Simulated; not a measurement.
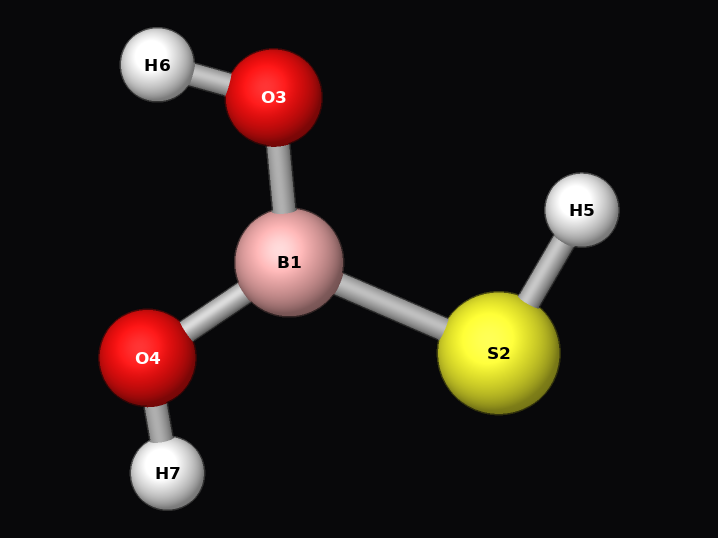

The questions are on Mulliken charges. Computed geometry: PBE0-D4/def2-TZVP optimisation. Method: RKS PBE0-D4/def2-TZVP.

List the Mulliken charges.

| atom | value (e) |
| --- | --- |
| B1 | 0.28 |
| S2 | −0.29 |
| O3 | −0.42 |
| O4 | −0.42 |
| H5 | 0.18 |
| H6 | 0.33 |
| H7 | 0.33 |

Mulliken values depend strongly on the basis set and can even reverse the polarity of a bond.

Cost: a run of the PBE0-D4/def2-TZVP vibrational analysis behind this (7 atoms in its input) took 22 s (wall time) on 8 threads of Arm Neoverse V2. The host was shared with other jobs. The program was a development build.
